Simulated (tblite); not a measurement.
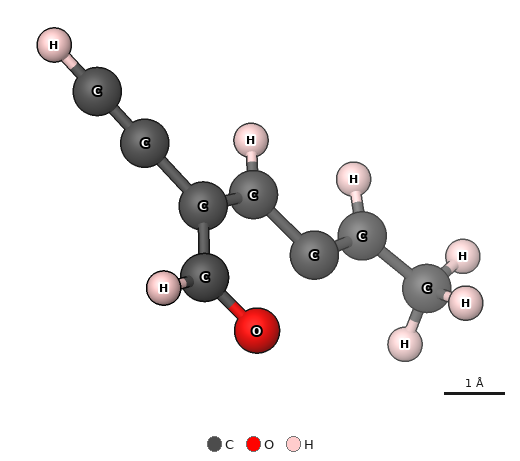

*The starting structure (ball-and-stick view, seen at a tilt).*

Bond lengths as drawn: C–C 1.20 to 1.48 Å, C–H 1.08 to 1.13 Å and C–O 1.28 Å.

# Geometry relaxation of C8H7O (part 1 of 3)

System: C8H7O, multiplicity 2.
Method: GFN2-xTB geometry optimisation, gas phase (tblite 0.8.0).

It belongs to a series of runs on one base structure; here: H added to sp C.

**Output**
```
step      E/eV     max force
  0    -666.77274    4.332
  1    -667.05374    3.953
  2    -667.23006    3.153
  3    -667.24533    2.341
  4    -667.31587    0.476
  5    -667.33075    0.385
  6    -667.34923    0.501
  7    -667.36306    0.420
  8    -667.37964    0.384
  9    -667.39056    0.277
 10    -667.39780    0.279
 11    -667.40467    0.319
 12    -667.41290    0.343
 13    -667.42201    0.311
 14    -667.43086    0.226
 15    -667.43974    0.234
 16    -667.45008    0.281
 17    -667.46387    0.354
 18    -667.48110    0.543
 19    -667.51109    0.660
 20    -667.56849    0.685
 21    -667.64053    0.886
 22    -667.72728    0.977
 23    -667.75460    1.406
 24    -667.85965    0.908
 25    -667.91813    0.693
 26    -668.01598    0.682
 27    -668.06035    0.668
 28    -668.14169    0.810
 29    -668.18791    0.565
 30    -668.22524    0.469
 31    -668.26908    0.498
 32    -668.32260    0.600
 33    -668.37086    0.657
 34    -668.39278    0.915
 35    -668.41371    0.335
 36    -668.43333    0.357
 37    -668.44803    0.283
 38    -668.45580    0.203
 39    -668.46363    0.270
 40    -668.47300    0.304
 41    -668.48453    0.247
 42    -668.49427    0.246
 43    -668.50074    0.177
 44    -668.50650    0.188
 45    -668.51187    0.166
 46    -668.51658    0.128
 47    -668.51977    0.134
 48    -668.52265    0.176
 49    -668.52634    0.170
 50    -668.53115    0.218
 51    -668.53648    0.230
 52    -668.54112    0.155
 53    -668.54512    0.186
 54    -668.54908    0.191
 55    -668.55288    0.277
 56    -668.55568    0.248
 57    -668.55788    0.132
 58    -668.55921    0.082
 59    -668.56021    0.122
 60    -668.56125    0.170
 61    -668.56254    0.158
 62    -668.56412    0.108
 63    -668.56579    0.084
 64    -668.56726    0.091
 65    -668.56859    0.121
 66    -668.57015    0.112
 67    -668.57210    0.129
 68    -668.57436    0.146
 69    -668.57679    0.166
 70    -668.57918    0.187
 71    -668.58126    0.127
 72    -668.58297    0.095
 73    -668.58447    0.138
 74    -668.58610    0.093
 75    -668.58821    0.225
 76    -668.59049    0.107
 77    -668.59272    0.104
 78    -668.59454    0.130
 79    -668.59700    0.128
 80    -668.59963    0.179
 81    -668.60212    0.104
 82    -668.60390    0.105
 83    -668.60546    0.108
 84    -668.60710    0.085
 85    -668.60915    0.114
 86    -668.61039    0.058
 87    -668.61102    0.064
 88    -668.61139    0.050
 89    -668.61183    0.043
 90    -668.61216    0.037
 91    -668.61243    0.046
 92    -668.61274    0.037
 93    -668.61316    0.058
 94    -668.61366    0.053
 95    -668.61420    0.065
 96    -668.61477    0.063
 97    -668.61546    0.084
 98    -668.61629    0.079
 99    -668.61733    0.085
100    -668.61829    0.070
101    -668.61945    0.118
102    -668.62070    0.094
103    -668.62239    0.136
104    -668.62382    0.090
105    -668.62503    0.086
106    -668.62574    0.066
107    -668.62617    0.112
108    -668.62633    0.028
109    -668.62640    0.023
110    -668.62652    0.030
111    -668.62668    0.045
112    -668.62692    0.039
113    -668.62717    0.037
114    -668.62739    0.033
115    -668.62760    0.051
116    -668.62792    0.073
117    -668.62850    0.089
118    -668.62934    0.073
119    -668.62998    0.062
120    -668.63032    0.056
121    -668.63052    0.068
122    -668.63077    0.057
123    -668.63119    0.057
124    -668.63152    0.039
125    -668.63163    0.026
126    -668.63167    0.019
127    -668.63170    0.014
128    -668.63175    0.009
```

**Trajectory as extended XYZ (Å, eV, eV/Å), 30 of the 129 frames kept, from step=0 to step=128**
```
16
Properties=species:S:1:pos:R:3:forces:R:3 step=0 energy=-666.77274
C    -3.4889    1.7974   -0.8426   -1.0590   0.9130  -0.2910
C    -2.6507    0.9876   -0.5752    0.7950  -1.4590   0.3760
C    -1.6101    0.0109   -0.2540   -3.5490   0.5990  -0.7140
C    -1.9178   -1.3953   -0.0796    3.4960  -2.3290   1.0570
O    -0.9713   -2.2097    0.2063   -2.7390   2.4560  -0.8830
C    -0.3808    0.4747   -0.1519    3.0160  -1.3640   0.6930
C     0.7410   -0.4401    0.1602   -0.7770   3.2140  -0.6260
C     1.9398    0.1614    0.2462   -0.4480  -1.3640  -0.0610
C     3.1884   -0.5770    0.5454    0.5880   0.1300   1.2480
H    -4.2606    2.5187   -1.0744    0.8310  -0.7080   0.2280
H    -2.9266   -1.7991   -0.1566   -0.1640   0.3140  -0.1110
H    -0.1778    1.5359   -0.2906    0.0530  -0.2100   0.0350
H     2.0075    1.2418    0.0877    0.0840  -0.1770   0.0320
H     4.0163    0.1491    0.6989   -0.3790  -0.6610  -0.0920
H     3.4596   -1.2927   -0.2336   -0.0960   0.1590   0.1170
H     3.0243   -1.1546    1.5048    0.3490   0.4890  -1.0090
16
Properties=species:S:1:pos:R:3:forces:R:3 step=4 energy=-667.31587
C    -3.4939    1.7965   -0.8422    0.1560  -0.2650   0.0820
C    -2.6634    0.9663   -0.5733   -0.3800  -0.1770  -0.0290
C    -1.6531    0.0238   -0.2657   -0.4540  -0.1230  -0.0700
C    -1.8854   -1.4113   -0.0672   -0.0820   0.0950   0.0040
O    -0.9931   -2.1831    0.1968    0.0810   0.0410  -0.0060
C    -0.3745    0.4512   -0.1467    0.0730   0.1650  -0.0250
C     0.7260   -0.3615    0.1452   -0.0160   0.4540  -0.0810
C     1.9493    0.1385    0.2458   -0.0600   0.0080  -0.0320
C     3.1991   -0.5788    0.5683    0.0610  -0.0080   0.0320
H    -4.2392    2.5021   -1.0689    0.0860  -0.0330   0.0130
H    -2.9254   -1.7826   -0.1605    0.0180   0.2540  -0.0490
H    -0.1762    1.5202   -0.2882   -0.0700  -0.0920   0.0000
H     2.0166    1.2259    0.0902    0.2980  -0.1090   0.0220
H     4.0109    0.1309    0.6987    0.1010  -0.1220   0.0520
H     3.4559   -1.2834   -0.2236    0.0080   0.0150   0.0470
H     3.0386   -1.1458    1.4823    0.1800  -0.1040   0.0420
16
Properties=species:S:1:pos:R:3:forces:R:3 step=9 energy=-667.39056
C    -3.5069    1.7738   -0.8368   -0.0120  -0.1180   0.0170
C    -2.7380    0.8886   -0.5720   -0.0560   0.1950  -0.0450
C    -1.6810    0.0117   -0.2716    0.0640   0.0960  -0.0130
C    -1.8890   -1.4086   -0.0655    0.1230  -0.1090  -0.0050
O    -0.9869   -2.1718    0.1942   -0.1750  -0.1060  -0.0040
C    -0.4102    0.4798   -0.1610    0.2370   0.0710   0.0100
C     0.7179   -0.2937    0.1326    0.0180   0.0270   0.0280
C     1.9599    0.1482    0.2479    0.1770   0.0680   0.1000
C     3.2072   -0.5910    0.5817    0.0100  -0.0710   0.0140
H    -4.2250    2.4993   -1.0676   -0.1120   0.0280  -0.0180
H    -2.9386   -1.7327   -0.1713   -0.0110  -0.1590   0.0450
H    -0.2099    1.5417   -0.2969   -0.2160   0.1700  -0.0380
H     2.1101    1.2248    0.0894    0.0900   0.0200  -0.0600
H     4.0389    0.1010    0.7130   -0.0720  -0.0810   0.0010
H     3.4599   -1.2872   -0.2185   -0.0230  -0.0190   0.0070
H     3.0839   -1.1749    1.4935   -0.0420  -0.0120  -0.0410
16
Properties=species:S:1:pos:R:3:forces:R:3 step=13 energy=-667.42201
C    -3.5368    1.7550   -0.8370   -0.0560   0.0290  -0.0210
C    -2.7539    0.8809   -0.5749    0.3100   0.0160   0.0200
C    -1.6698    0.0186   -0.2768   -0.0510  -0.1120  -0.0470
C    -1.8850   -1.4139   -0.0707   -0.1390   0.0800  -0.0040
O    -1.0092   -2.2005    0.1948    0.1100   0.0140  -0.0130
C    -0.4008    0.5110   -0.1682   -0.1910   0.0090   0.0120
C     0.7376   -0.2464    0.1372   -0.0770   0.2440   0.0210
C     1.9876    0.1655    0.2663   -0.0090   0.0420  -0.0970
C     3.2129   -0.6114    0.5904   -0.0100   0.0150   0.0150
H    -4.2448    2.4975   -1.0696   -0.0120  -0.1590   0.0350
H    -2.9404   -1.7436   -0.1653    0.0580   0.0660   0.0010
H    -0.2748    1.5916   -0.3081    0.0190  -0.0900   0.0790
H     2.1778    1.2310    0.0734    0.0500  -0.0140  -0.0620
H     4.0454    0.0706    0.7223    0.1430  -0.0100   0.0440
H     3.4557   -1.2986   -0.2186   -0.0450  -0.0460  -0.0260
H     3.0910   -1.1983    1.4958   -0.0980  -0.0830   0.0430
16
Properties=species:S:1:pos:R:3:forces:R:3 step=18 energy=-667.48110
C    -3.5948    1.6764   -0.8352    0.2420  -0.1180   0.0170
C    -2.7206    0.8849   -0.5961   -0.5050  -0.0940  -0.1760
C    -1.6655   -0.0058   -0.3208    0.1230   0.1680  -0.0070
C    -1.8925   -1.4220   -0.0836    0.1940   0.0070  -0.1110
O    -1.0220   -2.2246    0.1790   -0.0070   0.1600  -0.0380
C    -0.4396    0.5908   -0.1706    0.4550  -0.0260   0.1970
C     0.7627   -0.0019    0.1707    0.2930  -0.1070   0.0350
C     2.0561    0.2332    0.2623    0.1100   0.0420   0.0360
C     3.2186   -0.6568    0.6276   -0.1240   0.0530  -0.0330
H    -4.3093    2.4079   -1.0552   -0.1510   0.0190   0.0030
H    -2.9530   -1.7257   -0.1503   -0.0400   0.0200   0.0390
H    -0.4401    1.6836   -0.2695    0.0170  -0.0500   0.3660
H     2.4046    1.2380   -0.0340   -0.0650  -0.2480  -0.3910
H     4.1183   -0.0459    0.7744   -0.2940  -0.2080   0.0530
H     3.4136   -1.3355   -0.2134   -0.0740   0.1510   0.1370
H     3.0561   -1.2878    1.5057   -0.1750   0.2310  -0.1270
16
Properties=species:S:1:pos:R:3:forces:R:3 step=22 energy=-667.72728
C    -3.5848    1.6283   -0.8530   -0.6900   0.3670  -0.1570
C    -2.6620    0.8837   -0.6803    0.2490  -0.6030   0.1520
C    -1.6004    0.0085   -0.3838   -0.1020   0.1670   0.1040
C    -1.8637   -1.3996   -0.1391    0.0000   0.5180   0.0820
O    -0.9543   -2.1525    0.1393   -0.2520  -0.5400   0.0050
C    -0.3829    0.6157   -0.0666   -0.4350   0.3190  -0.0260
C     0.8428    0.1546    0.2500   -0.1800   0.1500  -0.4600
C     2.1342    0.3217    0.2001    0.1470  -0.0350   0.0390
C     3.1590   -0.6544    0.6548    0.1250  -0.2220   0.0070
H    -4.4335    2.2305   -1.0162    0.1970  -0.0110  -0.0190
H    -2.9678   -1.6846   -0.1228    0.9620   0.0830  -0.1490
H    -0.5088    1.6997    0.0094    0.1000   0.0740   0.4300
H     2.5372    1.1766   -0.3647   -0.1430  -0.4280  -0.2050
H     4.1214   -0.2121    0.8641    0.1060   0.3030   0.2140
H     3.3156   -1.3293   -0.1789    0.0980  -0.2440  -0.2850
H     2.8406   -1.2779    1.4786   -0.1820   0.1010   0.2700
16
Properties=species:S:1:pos:R:3:forces:R:3 step=26 energy=-668.01598
C    -3.6204    1.5732   -0.8747   -0.1260  -0.1270  -0.0230
C    -2.6910    0.8198   -0.7218    0.1090   0.2740   0.2710
C    -1.5637    0.0564   -0.4021    0.1400   0.0040   0.1640
C    -1.7927   -1.3370   -0.1555    0.4610  -0.5020   0.0190
O    -0.9518   -2.1768    0.1065    0.3190   0.0480   0.0240
C    -0.3768    0.7060    0.0099    0.0640   0.5550   0.0830
C     0.8869    0.3307    0.1898    0.0050  -0.1020  -0.3060
C     2.1867    0.3638    0.1461    0.0580  -0.3950  -0.4350
C     3.1340   -0.6833    0.6741   -0.1980   0.0240   0.0320
H    -4.5040    2.1242   -1.0010    0.0350   0.0580  -0.1130
H    -2.8443   -1.6229   -0.1435   -0.5600  -0.0140  -0.2130
H    -0.5542    1.7392    0.3003   -0.1370   0.1970   0.2370
H     2.6226    1.0195   -0.6224   -0.0450  -0.2270   0.1840
H     4.1208   -0.3002    0.9720   -0.4950   0.0230  -0.0940
H     3.2686   -1.3613   -0.1824    0.1590   0.0080   0.3850
H     2.6718   -1.2424    1.4958    0.2120   0.1780  -0.2150
16
Properties=species:S:1:pos:R:3:forces:R:3 step=31 energy=-668.26908
C    -3.6418    1.5084   -0.8936    0.0180  -0.0680   0.1030
C    -2.6603    0.8444   -0.6573    0.0560  -0.0650   0.2210
C    -1.5157    0.1006   -0.3421   -0.2380   0.1200   0.1810
C    -1.6967   -1.3384   -0.1811   -0.0420   0.4930   0.0300
O    -0.8456   -2.1632    0.0872   -0.1250   0.2180  -0.1170
C    -0.3633    0.8332    0.1032   -0.0820  -0.4520   0.0570
C     0.8844    0.3933    0.0806    0.0190   0.2750   0.2070
C     2.1701    0.2854   -0.0196   -0.2620   0.1710  -0.1030
C     3.0567   -0.6894    0.6689   -0.0680  -0.1700  -0.1810
H    -4.5237    2.0626   -1.0282    0.0590  -0.0060  -0.1230
H    -2.7886   -1.5885   -0.2289    0.4030  -0.1960  -0.1470
H    -0.5594    1.7845    0.6038   -0.0240  -0.1100  -0.1960
H     2.6318    0.8508   -0.8196    0.1790  -0.0010  -0.1670
H     3.9919   -0.2862    1.0214    0.1840   0.4530   0.0530
H     3.2969   -1.4180   -0.0938    0.1570  -0.4710  -0.0340
H     2.5557   -1.1706    1.4901   -0.2330  -0.1900   0.2180
16
Properties=species:S:1:pos:R:3:forces:R:3 step=35 energy=-668.41371
C    -3.6523    1.4585   -0.8811   -0.1480   0.1990   0.0640
C    -2.6499    0.8783   -0.5490   -0.1950   0.0530   0.0500
C    -1.5158    0.1516   -0.2416   -0.0600  -0.0740   0.0440
C    -1.6457   -1.2768   -0.1997   -0.0110  -0.3050   0.0800
O    -0.7746   -2.0849    0.0537    0.3080   0.0230  -0.0130
C    -0.3603    0.8556    0.1962    0.0790   0.0560   0.1790
C     0.8832    0.4479    0.0485    0.1360   0.0950   0.0680
C     2.1354    0.2221   -0.1598    0.2600  -0.1740   0.1200
C     2.9947   -0.7196    0.6379    0.0810   0.0960   0.2350
H    -4.5043    2.0271   -1.0837   -0.1860   0.0640  -0.1280
H    -2.6887   -1.6163   -0.3315   -0.1090  -0.0010  -0.1910
H    -0.5591    1.7750    0.7456    0.1050   0.0440  -0.1620
H     2.6506    0.7385   -0.9675   -0.1060  -0.1570  -0.0260
H     3.8602   -0.1768    1.0249   -0.0070  -0.0240  -0.0880
H     3.3582   -1.5308    0.0060   -0.0850   0.0700   0.0220
H     2.4609   -1.1402    1.4922   -0.0630   0.0370  -0.2540
16
Properties=species:S:1:pos:R:3:forces:R:3 step=40 energy=-668.47300
C    -3.6742    1.4870   -0.8511    0.1380  -0.0450   0.1180
C    -2.6896    0.8867   -0.4844    0.0760   0.0280   0.0600
C    -1.5368    0.1641   -0.1663   -0.0550   0.0500   0.0030
C    -1.6145   -1.2772   -0.2049    0.0870   0.1290   0.0220
O    -0.6924   -2.0353    0.0328   -0.0680  -0.0080  -0.0580
C    -0.3472    0.8490    0.2540   -0.2050   0.1030  -0.0700
C     0.8984    0.4568    0.0575   -0.0580  -0.0740  -0.0730
C     2.1346    0.1775   -0.1999   -0.2880   0.0710   0.0670
C     2.9838   -0.7171    0.6419   -0.0060  -0.0060   0.0350
H    -4.5273    2.0288   -1.1384    0.0370  -0.0510   0.0120
H    -2.6398   -1.6426   -0.4212    0.1350  -0.1040  -0.0640
H    -0.5158    1.7892    0.7749    0.0390   0.0510  -0.1000
H     2.6249    0.6408   -1.0470   -0.0220  -0.0650  -0.1060
H     3.8162   -0.1317    1.0203    0.1600  -0.0610   0.1290
H     3.3711   -1.5491    0.0612    0.0400   0.0080  -0.1170
H     2.4010   -1.1179    1.4615   -0.0110  -0.0270   0.1440
16
Properties=species:S:1:pos:R:3:forces:R:3 step=44 energy=-668.50650
C    -3.6777    1.5148   -0.8061    0.0260  -0.0600  -0.0010
C    -2.7139    0.8889   -0.4304   -0.0850   0.0290  -0.0080
C    -1.5650    0.1694   -0.1141    0.0830  -0.0440  -0.0800
C    -1.5939   -1.2711   -0.2089   -0.0240  -0.0660  -0.0170
O    -0.6629   -2.0215    0.0193    0.0980   0.1440  -0.0020
C    -0.3720    0.8680    0.2423    0.0550  -0.0310   0.0610
C     0.8613    0.4310    0.0514    0.0290  -0.0250   0.0060
C     2.0993    0.1592   -0.1911    0.1800  -0.0330   0.0440
C     2.9840   -0.7068    0.6553   -0.0060  -0.0750   0.0210
H    -4.5160    2.0373   -1.1653    0.0440  -0.0130   0.1020
H    -2.5832   -1.6819   -0.4884   -0.0360   0.0580  -0.0410
H    -0.4832    1.8337    0.7230   -0.1180   0.1130  -0.0810
H     2.5881    0.5677   -1.0696   -0.1170  -0.0120  -0.0860
H     3.8323   -0.1326    1.0343   -0.1310   0.0080   0.0110
H     3.3856   -1.5279    0.0615   -0.0690   0.0290  -0.0260
H     2.4098   -1.1193    1.4778    0.0710  -0.0220   0.0950
16
Properties=species:S:1:pos:R:3:forces:R:3 step=49 energy=-668.52634
C    -3.6825    1.5112   -0.7835    0.0640  -0.0620   0.0170
C    -2.7243    0.8833   -0.3982   -0.0550   0.0640  -0.0950
C    -1.5664    0.1686   -0.1055    0.0380   0.0790  -0.0180
C    -1.5816   -1.2675   -0.2217    0.0810   0.0370   0.0040
O    -0.6259   -1.9846    0.0090    0.0420  -0.0910  -0.0280
C    -0.3751    0.8759    0.2415   -0.0200   0.0950  -0.0440
C     0.8588    0.4270    0.0632    0.0100   0.0580   0.0620
C     2.0983    0.1484   -0.1781   -0.1650  -0.0420   0.0090
C     2.9823   -0.7170    0.6676   -0.0180   0.0140   0.0560
H    -4.5092    2.0433   -1.1490   -0.0440   0.0110   0.0960
H    -2.5587   -1.6903   -0.5295    0.0530   0.0220   0.0110
H    -0.5095    1.8776    0.6515    0.0230  -0.1220  -0.0620
H     2.5532    0.5270   -1.0915   -0.0450  -0.0730   0.0530
H     3.8169   -0.1311    1.0484    0.0600   0.0270  -0.0130
H     3.3794   -1.5259    0.0579    0.0070  -0.0280   0.0270
H     2.4366   -1.1369    1.5089   -0.0340   0.0120  -0.0740
16
Properties=species:S:1:pos:R:3:forces:R:3 step=53 energy=-668.54512
C    -3.6926    1.4959   -0.7643   -0.0010   0.0210   0.0380
C    -2.7223    0.8822   -0.3887    0.0060  -0.0490  -0.0670
C    -1.5509    0.1832   -0.1010    0.0040   0.0060  -0.1090
C    -1.5189   -1.2493   -0.2479   -0.0530  -0.0250   0.0330
O    -0.5591   -1.9614   -0.0164    0.0130   0.0520  -0.0370
C    -0.3786    0.9159    0.2345    0.0020   0.0200   0.0200
C     0.8556    0.4609    0.0904   -0.0440  -0.0370   0.0430
C     2.0669    0.1104   -0.1785    0.0520  -0.0040   0.0490
C     2.9685   -0.7195    0.6857   -0.0180  -0.0370  -0.0290
H    -4.5299    2.0408   -1.0880   -0.0040  -0.0430   0.0740
H    -2.4829   -1.6767   -0.5814   -0.0170  -0.0680  -0.0200
H    -0.5326    1.9180    0.6080    0.0290   0.1820   0.0240
H     2.4790    0.4104   -1.1384    0.0650  -0.0180   0.0410
H     3.7997   -0.1281    1.0737   -0.0360   0.0150  -0.1290
H     3.3628   -1.5310    0.0780    0.0940  -0.0270   0.0630
H     2.4275   -1.1428    1.5253   -0.0910   0.0110   0.0060
16
Properties=species:S:1:pos:R:3:forces:R:3 step=57 energy=-668.55788
C    -3.6989    1.4842   -0.7484   -0.0900   0.0950   0.0150
C    -2.7136    0.8771   -0.4091    0.0780  -0.0860  -0.0010
C    -1.5331    0.1943   -0.1277    0.0030   0.0030   0.0210
C    -1.4947   -1.2416   -0.2611    0.0230   0.0370  -0.0790
O    -0.5262   -1.9437   -0.0366    0.0140   0.0220   0.0170
C    -0.3781    0.9493    0.2295   -0.0370  -0.0080  -0.0280
C     0.8558    0.4792    0.1211   -0.0120   0.0290  -0.0700
C     2.0521    0.0920   -0.1675   -0.0200  -0.0530   0.0090
C     2.9566   -0.7327    0.6925    0.0130  -0.0320   0.0290
H    -4.5483    2.0311   -1.0279   -0.0660  -0.0180   0.0180
H    -2.4521   -1.6831   -0.6005    0.0000  -0.0010   0.0250
H    -0.5498    1.9654    0.5727    0.0740  -0.0350  -0.0170
H     2.4586    0.3562   -1.1385    0.0200   0.0520  -0.0160
H     3.7832   -0.1232    1.0571   -0.0050   0.0080   0.0310
H     3.3724   -1.5471    0.1039   -0.0080  -0.0270  -0.0070
H     2.4086   -1.1483    1.5314    0.0130   0.0160   0.0550
16
Properties=species:S:1:pos:R:3:forces:R:3 step=62 energy=-668.56412
C    -3.7078    1.4974   -0.7230    0.0260  -0.0530   0.0310
C    -2.7208    0.8676   -0.4256   -0.0640   0.0840   0.0240
C    -1.5314    0.2016   -0.1428   -0.0170   0.0170  -0.0650
C    -1.4736   -1.2323   -0.2841   -0.0210  -0.0060   0.0760
O    -0.5001   -1.9236   -0.0472    0.0040   0.0140  -0.0370
C    -0.3804    0.9602    0.2128    0.0530  -0.0260  -0.0520
C     0.8515    0.4815    0.1161   -0.0070  -0.0530  -0.0100
C     2.0412    0.0694   -0.1625    0.0360   0.0310  -0.0060
C     2.9520   -0.7426    0.7061   -0.0130   0.0390  -0.0400
H    -4.5774    2.0217   -0.9857   -0.0240  -0.0090   0.0210
H    -2.4298   -1.6858   -0.6097    0.0130  -0.0100  -0.0300
H    -0.5314    1.9819    0.5401   -0.0290   0.0230   0.0110
H     2.4438    0.3365   -1.1359    0.0630  -0.0120   0.0040
H     3.7751   -0.1198    1.0590   -0.0140  -0.0240   0.0170
H     3.3705   -1.5573    0.1174   -0.0270  -0.0160   0.0640
H     2.4112   -1.1475    1.5560    0.0210   0.0010  -0.0070
```

Run time: the GFN2-xTB geometry optimisation behind this (16 atoms in its input) needed 0.84 s on one thread of Arm Neoverse V1, with a peak memory of 0.17 GiB. The host was shared, so the time is rough.
